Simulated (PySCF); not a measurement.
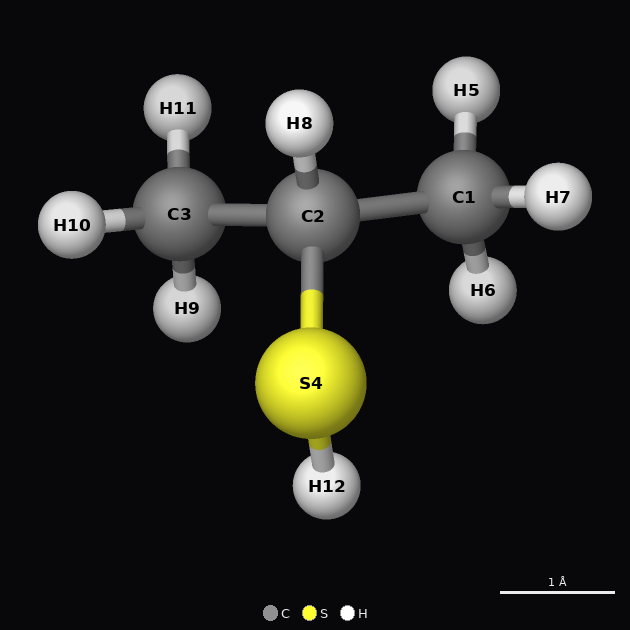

The view is orthographic, and the bar gives the scale. Computed geometry: PBE0-D3(BJ)/def2-SVP optimisation. No frequency run is at hand to confirm it as a minimum.

Give an XYZ file in the frame of the picture: x to the right, y up, z towards the viewer, origin at the mean of the atomic positions.

```xyz
12
C3H8S
C    1.27   0.35  -0.20
C   -0.06   0.18   0.51
C   -1.24   0.20  -0.45
S   -0.08  -1.30   1.59
H    1.30   1.29  -0.77
H    1.44  -0.48  -0.91
H    2.11   0.35   0.51
H   -0.18   1.00   1.24
H   -1.17  -0.64  -1.16
H   -2.19   0.10   0.09
H   -1.26   1.14  -1.03
H    0.06  -2.20   0.59
```

The PBE0-D3(BJ)/def2-SVP geometry optimisation behind this took 28 s of wall time on one thread of Intel Xeon Platinum 8259CL. Shared host.
